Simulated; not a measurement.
# Thickness series of a NiSi2/AlP/CoSi2 junction, part 6 of 7

How fast does the current through NiSi2/AlP/CoSi2 fall with each added layer? The lower electrode is NiSi2 fluorite(111) turned by 180 degrees (type B), the upper one CoSi2 fluorite(111) turned by 180 degrees (type B); the barrier is AlP zinc blende(111) (whole bilayers). In the first transport cell, after relaxation, the nearest pair of electrode and barrier is Si–P at 2.30 Å, along the normal, at the lower face and Si–Al at 2.54 Å, along the normal, at the upper one. All share a net of side 3.896 Å, which strains the lower electrode by +1.5 %, the upper one by +2.8 % and the barrier by +0.0 %, against typed lattice constants near PBE's. The first steps treat the bulk electrodes alone.

PBE DFT, plane waves, PAW files (the session's first sound run).

So far, transmission at the energy nearest the Fermi level, one spin: step 5 (T(E) of the junction) 0.00745; step 6 (55 atoms, atomic planes in the barrier 4, gap between the …) 0.0323.

### 7. Conductance, 57 atoms

Level of this step: PBE DFT, plane waves, PAW files; ballistic transmission by layer matching between semi-infinite leads.

System of this step: NiSi2/AlP/CoSi2. The cell holds 57 atoms: 34 Si, 8 Ni, 3 P, 3 Al and 9 Co. Cell: a = 3.896 Å, b = 3.896 Å, c = 76.029 Å, α = 90.0°, β = 90.0°, γ = 120.0°. Regions: left electrode, 25 atoms (17 Si and 8 Ni); barrier, 6 atoms (3 P and 3 Al); right electrode, 26 atoms (17 Si and 9 Co). Vacuum lies along c.

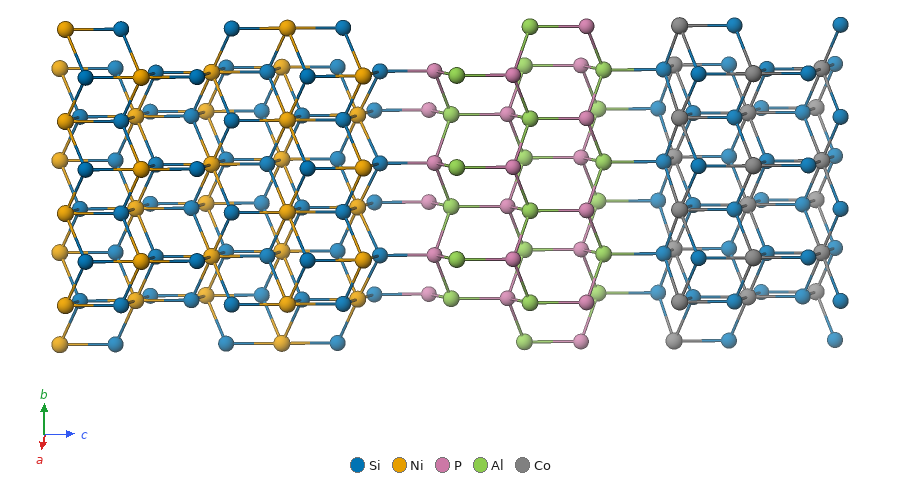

The cell of this step (silicon blue, nickel orange, phosphorus pink, aluminium green, cobalt grey). Drawn is a stretch of 33 Å of the 62 Å that the atoms span along c, seen along the normal of the bc plane, with neighbouring cells across it.

Barrier layers are added or taken out in the middle, and the relaxed faces stay.

Contents of input.yaml:

```yaml
crystal:
  lattice:
    - [3.896, 0.0, 0.0]
    - [-1.948, 3.3740349731, 0.0]
    - [0.0, 0.0, 76.0290200022]
  atoms:
    - { symbol: Si, position: [0.0, 0.0, 0.0920701069] }
    - { symbol: Si, position: [0.33333333, 0.66666667, 0.1128891187] }
    - { symbol: Ni, position: [0.0, 0.0, 0.1230528304] }
    - { symbol: Si, position: [0.66666667, 0.33333333, 0.1332165422] }
    - { symbol: Si, position: [0.0, 0.0, 0.154035554] }
    - { symbol: Ni, position: [0.66666667, 0.33333333, 0.1641992657] }
    - { symbol: Si, position: [0.33333333, 0.66666667, 0.1743629775] }
    - { symbol: Si, position: [0.66666667, 0.33333333, 0.1951819893] }
    - { symbol: Ni, position: [0.33333333, 0.66666667, 0.2053457011] }
    - { symbol: Si, position: [0.0, 0.0, 0.2155094128] }
    - { symbol: Si, position: [0.33333333, 0.66666667, 0.2363284246] }
    - { symbol: Ni, position: [0.0, 0.0, 0.2464921364] }
    - { symbol: Si, position: [0.66666667, 0.33333333, 0.2566558482] }
    - { symbol: Si, position: [0.0, 0.0, 0.2774748599] }
    - { symbol: Ni, position: [0.66666667, 0.33333333, 0.2876385717] }
    - { symbol: Si, position: [0.33333333, 0.66666667, 0.2978022835] }
    - { symbol: Si, position: [0.66666667, 0.33333333, 0.3186212952] }
    - { symbol: Ni, position: [0.33333333, 0.66666667, 0.328785007] }
    - { symbol: Si, position: [0.0, 0.0, 0.3389487188] }
    - { symbol: Si, position: [0.33333333, 0.66666667, 0.3597677305] }
    - { symbol: Ni, position: [0.0, 0.0, 0.3699314423] }
    - { symbol: Si, position: [0.66666667, 0.33333333, 0.3800951541] }
    - { symbol: Si, position: [0.0, 0.0, 0.4009141658] }
    - { symbol: Ni, position: [0.66666667, 0.33333333, 0.4110778776] }
    - { symbol: Si, position: [0.33333333, 0.66666667, 0.4224166434] }
    - { symbol: P, position: [0.33333333, 0.66666667, 0.4527118615] }
    - { symbol: Al, position: [0.66666667, 0.33333333, 0.463020815] }
    - { symbol: P, position: [0.66666667, 0.33333333, 0.4943798827] }
    - { symbol: Al, position: [0.0, 0.0, 0.5048059794] }
    - { symbol: P, position: [0.0, 0.0, 0.5362421598] }
    - { symbol: Al, position: [0.33333333, 0.66666667, 0.5467490598] }
    - { symbol: Si, position: [0.33333333, 0.66666667, 0.5801532712] }
    - { symbol: Co, position: [0.0, 0.0, 0.5880134174] }
    - { symbol: Si, position: [0.66666667, 0.33333333, 0.5975074921] }
    - { symbol: Si, position: [0.0, 0.0, 0.6185089022] }
    - { symbol: Co, position: [0.66666667, 0.33333333, 0.6280029769] }
    - { symbol: Si, position: [0.33333333, 0.66666667, 0.6374970515] }
    - { symbol: Si, position: [0.66666667, 0.33333333, 0.6584984617] }
    - { symbol: Co, position: [0.33333333, 0.66666667, 0.6679925363] }
    - { symbol: Si, position: [0.0, 0.0, 0.677486611] }
    - { symbol: Si, position: [0.33333333, 0.66666667, 0.6984880211] }
    - { symbol: Co, position: [0.0, 0.0, 0.7079820958] }
    - { symbol: Si, position: [0.66666667, 0.33333333, 0.7174761704] }
    - { symbol: Si, position: [0.0, 0.0, 0.7384775806] }
    - { symbol: Co, position: [0.66666667, 0.33333333, 0.7479716552] }
    - { symbol: Si, position: [0.33333333, 0.66666667, 0.7574657299] }
    - { symbol: Si, position: [0.66666667, 0.33333333, 0.77846714] }
    - { symbol: Co, position: [0.33333333, 0.66666667, 0.7879612147] }
    - { symbol: Si, position: [0.0, 0.0, 0.7974552894] }
    - { symbol: Si, position: [0.33333333, 0.66666667, 0.8184566995] }
    - { symbol: Co, position: [0.0, 0.0, 0.8279507742] }
    - { symbol: Si, position: [0.66666667, 0.33333333, 0.8374448488] }
    - { symbol: Si, position: [0.0, 0.0, 0.858446259] }
    - { symbol: Co, position: [0.66666667, 0.33333333, 0.8679403336] }
    - { symbol: Si, position: [0.33333333, 0.66666667, 0.8774344083] }
    - { symbol: Si, position: [0.66666667, 0.33333333, 0.8984358184] }
    - { symbol: Co, position: [0.33333333, 0.66666667, 0.9079298931] }
kpoints:
  mp_grid: { grid: [8, 8, 1] }
scf:
  occupations: { method: fermi_dirac, width: 0.1 }
  max_iter: 150
hamiltonian:
  xc: pbe
output:
  transmission:
    kmesh: [24, 24]
    e_range: [-0.26, 0.27]
    de: 0.0375
    leads: [[10, 13], [43, 46]]
```

Run with:

```bash
$ dft run input.yaml --threads 8 --pin off --max-ram 24576MiB --backend cpu --events-out ev --progress --plain --runs-dir out
```

Numbers of over 12 decimals in the logs are rounded to 6 here.

What it wrote:

```text
[...]
Crystal: 57 atoms, lattice volume = 999.420 Å³
Basis set: ecut = 420 eV, 19791 PW (Γ)
Bands: 286, of which v1, the nominal top of the filled ones, is band 229 counted from 1 (228 counted from 0)
Symmetry: 6 space group operations
[...]
k-points: 10 of 64 (time reversal used)
[...]
SCF iter   1: F=—  HF=-118369.699489 eV  |F-HF|=—  |Δ(HF+E_count)|=         —  Δρ=9.60e-3  dr2=1.79e1  ethr=1.77e-3  ⟨swp⟩=8.6  Hψ=14557  notcnv=0  defer=112
[...]
SCF iter  13: F=-118369.529518 eV  HF=-118369.529518 eV  |F-HF|=3.45e-8  |Δ(HF+E_count)|=   2.95e-9  Δρ=2.21e-6  dr2=4.24e-8  ethr=2.19e-11  ⟨swp⟩=2.6  Hψ=5416  notcnv=0
SCF 1 converged in 13 iterations: F = -118369.529518 eV  dr2 = 4.24e-8
[...]
transmission: 344 of 3416 steps passed
transmission: 688 of 3416 steps passed
[...]
transmission: 3416 of 3416 steps passed
SCF converged after 13 iterations
Free energy (F): -118369.529518 eV
[...]
Internal energy: -118368.899868 eV  (E = F + TS)
E sigma→0 (E₀):  -118369.214693 eV
Entropy (-TS):   -0.629650 eV (-11.046 meV/atom)
Fermi energy:    8.408542 eV
[...]
--- Band table (eV; the first three rows and the last of 10) ---
  k-point 0: bands = [... 225 lower, 9.5832, 9.5832, 9.7031, 9.7216, 9.7216, 9.8133, 9.9533, 9.9703, ... 53 higher]
  k-point 1: bands = [... 225 lower, 9.1794, 9.1896, 9.2237, 9.3136, 9.3615, 9.3745, 9.6162, 9.6403, ... 53 higher]
  k-point 2: bands = [... 225 lower, 8.4083, 8.4276, 8.4865, 8.5725, 8.7453, 8.7932, 8.8215, 9.0348, ... 53 higher]
  k-point 9: bands = [... 225 lower, 7.7275, 7.8338, 7.9031, 7.9109, 7.9800, 7.9822, 8.0052, 8.0170, ... 53 higher]
--- Transmission ---
  basis      : 121 plane waves across, 56 finite elements along
  points     : 61, standing for a mesh of 24 x 24
[...]
filled         : 16.6 meV under the level at which it is neutral
    channels       : 1.008681e0 a spin
[...]
slowest decay  : 0.0454 /Å at (0.4167, 0.1667)
[...]
filled         : 11.5 meV over the level at which it is neutral
    channels       : 1.338542e0 a spin
[...]
slowest decay  : 0.0313 /Å at (0.4583, 0.0000)
  junction   : crystal 0 to crystal 1, 20.30 to 55.35 Å
    transmission   : 7.257384e-3 a spin
[...]
resistance     : 2.1810e-1 Ω µm² beyond half of each lead's own
```

Wall time 5.1 min (8 threads of Arm Neoverse V1, shared host); peak memory 9.8 GiB; 35 min of CPU time.

This step gave:

| Quantity | Value |
| --- | --- |
| free energy | -118369.5295 eV |
| Fermi energy | 8.409 eV |
| transmission at the energy nearest the Fermi level, one spin | 0.007257 |
| potential step in the upper lead | 6.7 meV |
| junction conductance | 4.55e12 S/m² |
| error estimates by source, in the log's order | 0.3, 0, 9.4, 9.9, 0.9 % |
| added resistance times area | 0.2181 Ω um² |

One spin. Table of transmission, zone mean by energy, zero at the Fermi level:

```csv
energy (eV),"transmission, zone mean"
-0.260,0.00909
-0.223,0.0100
-0.185,0.0111
-0.147,0.00972
-0.110,0.00931
-0.072,0.00806
-0.035,0.00796
0.003,0.00726
0.040,0.00728
0.077,0.00808
0.115,0.00906
0.152,0.00871
0.190,0.00765
0.228,0.00725
0.265,0.00724
```

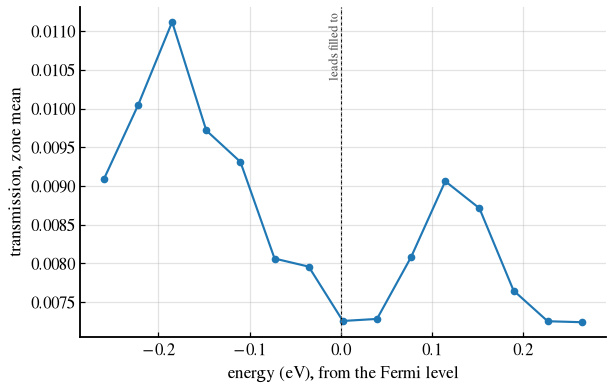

Transmission, zone mean against energy.

One spin. Table of open channels, zone mean by energy, zero at the Fermi level:

```csv
energy (eV),lower lead,upper lead
-0.260,0.873,1.60
-0.223,0.925,1.58
-0.185,0.977,1.51
-0.147,0.977,1.48
-0.110,0.988,1.44
-0.072,1.01,1.41
-0.035,1.03,1.41
0.003,1.01,1.34
0.040,1.04,1.30
0.077,1.10,1.28
0.115,1.09,1.26
0.152,1.12,1.26
0.190,1.16,1.21
0.228,1.19,1.17
0.265,1.21,1.15
```

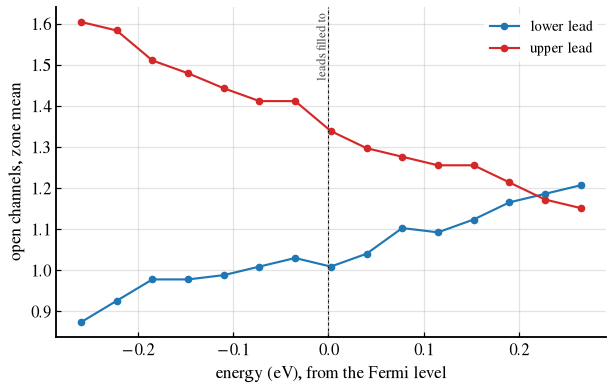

Open channels, zone mean against energy.

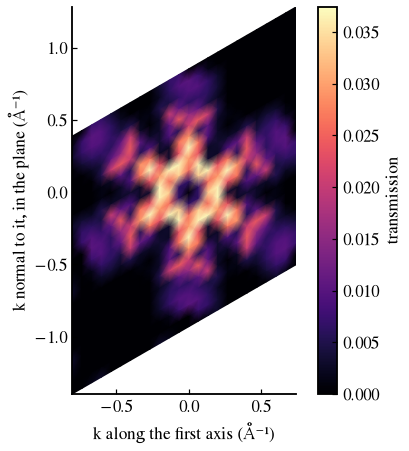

Transmission over k1 and k2. At 0.0025 eV from the Fermi level.

G = 4.6e12 S/m² (1/G = 0.220 Ω µm²), 0.22 times the step before of this kind. The largest error estimate is 9.9 %, from the leads' potential steps. In the worse lead the potential repeats within 14 meV, which the program lets pass, though it still puts 9.9 % of error on the junction's conductance through them.

### 8. Conductance, atomic planes in the barrier 8, gap between the electrodes 15.18 Å

System of this step: NiSi2/AlP/CoSi2. The cell holds 59 atoms: 34 Si, 8 Ni, 4 P, 4 Al and 9 Co. Its edges and angles: a = 3.896 Å, b = 3.896 Å, c = 79.212 Å, α = 90.0°, β = 90.0°, γ = 120.0°. Regions: left electrode, 25 atoms (17 Si and 8 Ni); barrier, 8 atoms (4 P and 4 Al); right electrode, 26 atoms (17 Si and 9 Co). Vacuum lies along c.

Barrier layers are added or taken out in the middle, and the relaxed faces stay.

Contents of input.yaml:

```yaml
crystal:
  lattice:
    - [3.896, 0.0, 0.0]
    - [-1.948, 3.3740349731, 0.0]
    - [0.0, 0.0, 79.2117679045]
  atoms:
    - { symbol: Si, position: [0.0, 0.0, 0.0883707079] }
    - { symbol: Si, position: [0.33333333, 0.66666667, 0.1083532067] }
    - { symbol: Ni, position: [0.0, 0.0, 0.1181085381] }
    - { symbol: Si, position: [0.66666667, 0.33333333, 0.1278638695] }
    - { symbol: Si, position: [0.0, 0.0, 0.1478463683] }
    - { symbol: Ni, position: [0.66666667, 0.33333333, 0.1576016997] }
    - { symbol: Si, position: [0.33333333, 0.66666667, 0.1673570311] }
    - { symbol: Si, position: [0.66666667, 0.33333333, 0.18733953] }
    - { symbol: Ni, position: [0.33333333, 0.66666667, 0.1970948614] }
    - { symbol: Si, position: [0.0, 0.0, 0.2068501928] }
    - { symbol: Si, position: [0.33333333, 0.66666667, 0.2268326916] }
    - { symbol: Ni, position: [0.0, 0.0, 0.236588023] }
    - { symbol: Si, position: [0.66666667, 0.33333333, 0.2463433544] }
    - { symbol: Si, position: [0.0, 0.0, 0.2663258532] }
    - { symbol: Ni, position: [0.66666667, 0.33333333, 0.2760811846] }
    - { symbol: Si, position: [0.33333333, 0.66666667, 0.285836516] }
    - { symbol: Si, position: [0.66666667, 0.33333333, 0.3058190149] }
    - { symbol: Ni, position: [0.33333333, 0.66666667, 0.3155743463] }
    - { symbol: Si, position: [0.0, 0.0, 0.3253296777] }
    - { symbol: Si, position: [0.33333333, 0.66666667, 0.3453121765] }
    - { symbol: Ni, position: [0.0, 0.0, 0.3550675079] }
    - { symbol: Si, position: [0.66666667, 0.33333333, 0.3648228393] }
    - { symbol: Si, position: [0.0, 0.0, 0.3848053381] }
    - { symbol: Ni, position: [0.66666667, 0.33333333, 0.3945606695] }
    - { symbol: Si, position: [0.33333333, 0.66666667, 0.4054438409] }
    - { symbol: P, position: [0.33333333, 0.66666667, 0.4345217899] }
    - { symbol: Al, position: [0.66666667, 0.33333333, 0.4444165272] }
    - { symbol: P, position: [0.66666667, 0.33333333, 0.47451558] }
    - { symbol: Al, position: [0.0, 0.0, 0.4845227537] }
    - { symbol: P, position: [0.0, 0.0, 0.5146958207] }
    - { symbol: Al, position: [0.33333333, 0.66666667, 0.5247029944] }
    - { symbol: P, position: [0.33333333, 0.66666667, 0.5548760614] }
    - { symbol: Al, position: [0.66666667, 0.33333333, 0.5649607917] }
    - { symbol: Si, position: [0.66666667, 0.33333333, 0.5970228138] }
    - { symbol: Co, position: [0.33333333, 0.66666667, 0.6045671375] }
    - { symbol: Si, position: [0.0, 0.0, 0.6136797379] }
    - { symbol: Si, position: [0.33333333, 0.66666667, 0.6338373063] }
    - { symbol: Co, position: [0.0, 0.0, 0.6429499068] }
    - { symbol: Si, position: [0.66666667, 0.33333333, 0.6520625072] }
    - { symbol: Si, position: [0.0, 0.0, 0.6722200757] }
    - { symbol: Co, position: [0.66666667, 0.33333333, 0.6813326761] }
    - { symbol: Si, position: [0.33333333, 0.66666667, 0.6904452766] }
    - { symbol: Si, position: [0.66666667, 0.33333333, 0.710602845] }
    - { symbol: Co, position: [0.33333333, 0.66666667, 0.7197154455] }
    - { symbol: Si, position: [0.0, 0.0, 0.7288280459] }
    - { symbol: Si, position: [0.33333333, 0.66666667, 0.7489856143] }
    - { symbol: Co, position: [0.0, 0.0, 0.7580982148] }
    - { symbol: Si, position: [0.66666667, 0.33333333, 0.7672108153] }
    - { symbol: Si, position: [0.0, 0.0, 0.7873683837] }
    - { symbol: Co, position: [0.66666667, 0.33333333, 0.7964809841] }
    - { symbol: Si, position: [0.33333333, 0.66666667, 0.8055935846] }
    - { symbol: Si, position: [0.66666667, 0.33333333, 0.825751153] }
    - { symbol: Co, position: [0.33333333, 0.66666667, 0.8348637535] }
    - { symbol: Si, position: [0.0, 0.0, 0.8439763539] }
    - { symbol: Si, position: [0.33333333, 0.66666667, 0.8641339224] }
    - { symbol: Co, position: [0.0, 0.0, 0.8732465228] }
    - { symbol: Si, position: [0.66666667, 0.33333333, 0.8823591233] }
    - { symbol: Si, position: [0.0, 0.0, 0.9025166917] }
    - { symbol: Co, position: [0.66666667, 0.33333333, 0.9116292921] }
kpoints:
  mp_grid: { grid: [8, 8, 1] }
scf:
  occupations: { method: fermi_dirac, width: 0.1 }
  max_iter: 150
hamiltonian:
  xc: pbe
output:
  transmission:
    kmesh: [24, 24]
    e_range: [-0.26, 0.27]
    de: 0.0375
    leads: [[10, 13], [45, 48]]
```

What it wrote:

```text
[...]
Crystal: 59 atoms, lattice volume = 1041.258 Å³
Basis set: ecut = 420 eV, 20581 PW (Γ)
Bands: 292, of which v1, the nominal top of the filled ones, is band 233 counted from 1 (232 counted from 0)
Symmetry: 6 space group operations
[...]
k-points: 10 of 64 (time reversal used)
[...]
channels       : 1.008681e0 a spin
[...]
slowest decay  : 0.0455 /Å at (0.4167, 0.1667)
[...]
filled         : 11.6 meV over the level at which it is neutral
    channels       : 1.338542e0 a spin
[...]
slowest decay  : 0.0320 /Å at (0.4583, 0.0000)
  junction   : crystal 0 to crystal 1, 20.30 to 58.53 Å
    transmission   : 1.644166e-3 a spin
[...]
resistance     : 9.7050e-1 Ω µm² beyond half of each lead's own
[key lines of the parts left out:]
SCF converged after 13 iterations
Free energy (F): -119663.969657 eV
Fermi energy:    8.302239 eV
```

It took 5.6 min on 8 threads; peak memory 10 GiB.

G = 1.0e12 S/m² (1/G = 0.972 Ω µm²), 0.23 times the step before of this kind. The largest error estimate is 11 %, from the mesh across the current. In the worse lead the potential repeats within 14 meV, which the program lets pass, though it still puts 9.8 % of error on the junction's conductance through them.

(Continued in part 7 of 7.)

[Logs are printed without paths, hosts, clocks, repeated set-up lines and the standing remarks that a program may print on its own settings, such as how far it seeks lower states.]

[Hosts, paths, dates, database ids (printed as entryN), source tags and the programs' standing remarks are cut or masked in the printed files.]
